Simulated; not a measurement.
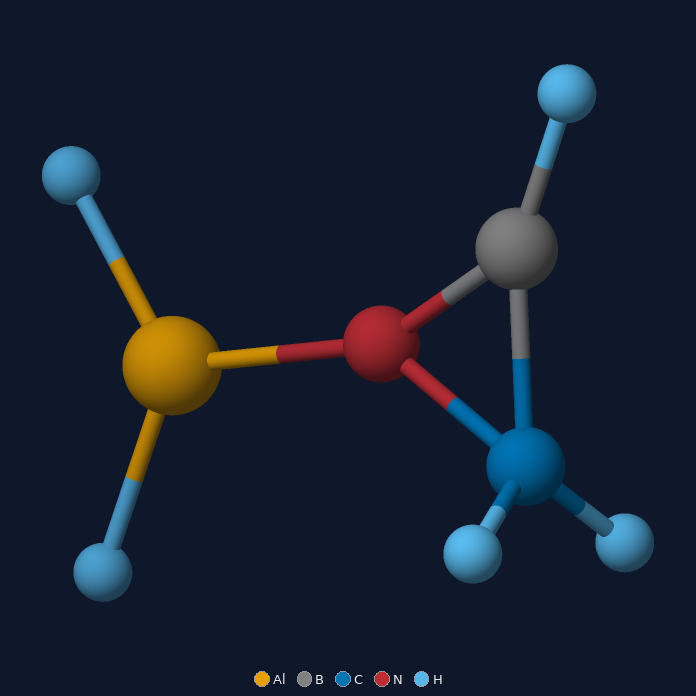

The picture comes from a calculation with the program.

The picture shows a molecular structure as a ball-and-stick model.

Describe the molecule.

It has 9 atoms: 1 carbon, 5 hydrogen, 1 aluminium, 1 boron and 1 nitrogen (CH₅AlBN). Coordination, clear cases only: 1 Al trigonal planar.

Timing: a run of the calculation behind this (9 atoms in its input) took 48 s of wall time on 2 threads of Intel Xeon Platinum 8259CL. The host was shared, so the time is rough. The program was a development build.
